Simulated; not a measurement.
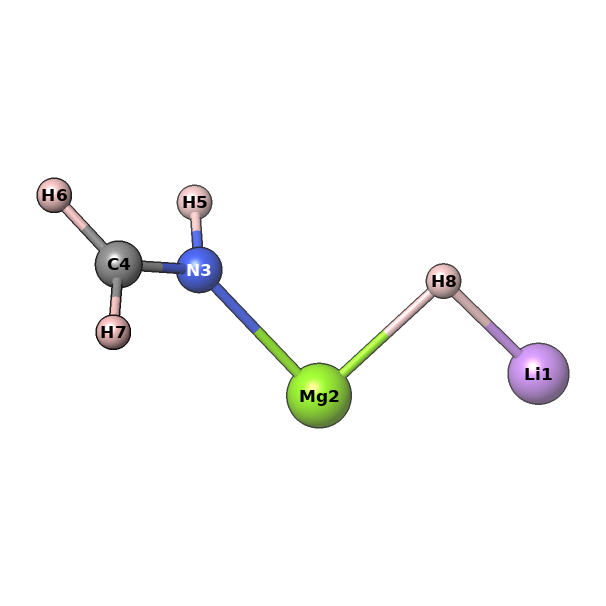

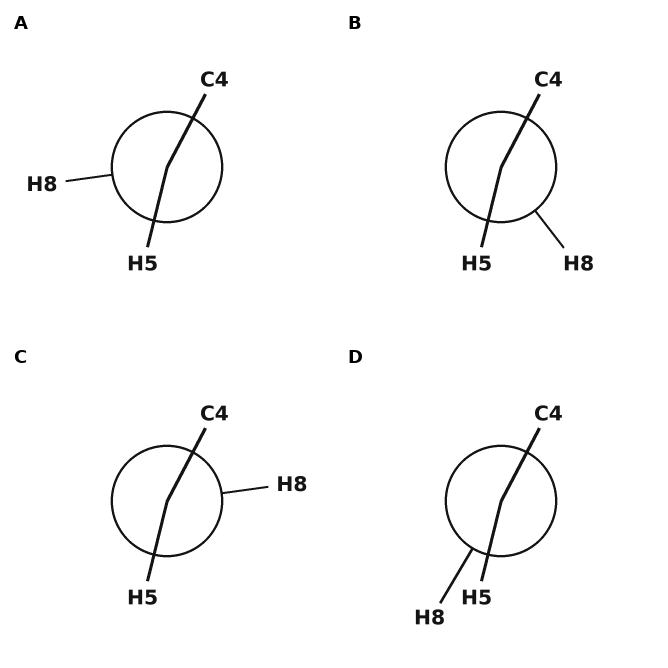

Depth is shown by fading: the farther an atom, the more it takes the colour of the background. Bonds that would overlap in a projection are set slightly apart. The computed structure is the end point of a PBE-D4/def2-SVP optimisation. No frequency run is at hand to confirm it as a minimum.

> Which Newman projection shows the view along N3–Mg2, with N3 in front?

A. The torsion angle C4–N3–Mg2–H8 is −126°, anticlinal.

The run behind this (8 atoms in its input) took 27 s of wall time on 2 threads of Arm Neoverse V2. The host was shared with other jobs. The program was a development build.
